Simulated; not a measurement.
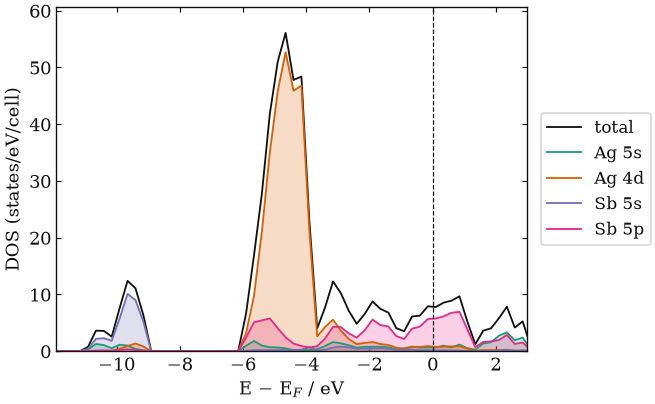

(Drawn from a calculation with the program.)

Density of states. Energies are counted from the Fermi level. The partial curves are projected on Löwdin-orthogonalised atomic shells.

Input of the run:

```
crystal:
  lattice:
    - [-4.3841892, 4.33269502, 4.44011722]
    - [4.37913177, -4.3129083, 4.41527207]
    - [4.34651241, 4.27523151, -4.4203305]
  atoms:
    - { symbol: Ag, position: [0.160983, 0.15811, 0.166701] }
    - { symbol: Ag, position: [0.869855, 0.503255, 0.013858] }
    - { symbol: Ag, position: [0.495465, 0.988769, 0.3521] }
    - { symbol: Ag, position: [0.012918, 0.85494, 0.499481] }
    - { symbol: Ag, position: [0.343195, 0.503457, 0.010761] }
    - { symbol: Ag, position: [0.638716, 0.646436, 0.678582] }
    - { symbol: Ag, position: [0.016357, 0.3555, 0.511197] }
    - { symbol: Ag, position: [0.507518, 0.002677, 0.870345] }
    - { symbol: Sb, position: [0.218735, 0.596666, 0.36192] }
    - { symbol: Sb, position: [0.344759, 0.22034, 0.58057] }
    - { symbol: Sb, position: [0.759041, 0.884199, 0.125204] }
    - { symbol: Sb, position: [0.102633, 0.748894, 0.842248] }
    - { symbol: Sb, position: [0.642531, 0.368635, 0.267923] }
    - { symbol: Sb, position: [0.867041, 0.111152, 0.737267] }
kpoints:
  mp_grid: { grid: [3, 3, 3], shift: [0.5, 0.0, 0.5] }
magnetization:
  spin_polarized: false
scf:
  occupations: { method: fermi_dirac }
  lower_state_search: "off"
  max_iter: 200
hamiltonian:
  pseudopotentials: { kind: paw }
  xc: lda
basis:
  ecutwfc: 420
  fft_grid_basis: typed
output:
  forces: true
  stress: true
  eigenvalues: true
  bader: true
  populations: true
  elf: true
  write_potential: true
  volumetric_format: npy
  dos:
    e_range: [-12, 8]
    de: 0.05
    projected: { site_lists: { Ag: [Ag], Sb: [Sb] } }
checkpoint:
  read: saved_state
```

What is the density of states at the Fermi level?

It is a metal. The density of states at the Fermi level is about 7.8 per eV and cell (mean within 0.25 eV), or 0.56 per atom.

Where is the centre of the Ag 4d band?

Over the range shown, the centre of the Ag 4d weight lies 4.5 eV below the Fermi level, and the shell is essentially full.

Where is the tallest peak in the window, and which states make it?

The tallest peak in the window is at −4.7 eV; by projected weight it is Ag 4d almost alone.

The structure was built from a prototype or by substitution, so it need not be a known phase. The atoms aren't at rest in this cell (largest force 0.9 eV/Å), so the relaxed material can differ. The cell is at −7 GPa in this functional.

Timing: the run behind this (14 atoms in its input) took 2 min on one thread (processor not recorded). The program was a development build.
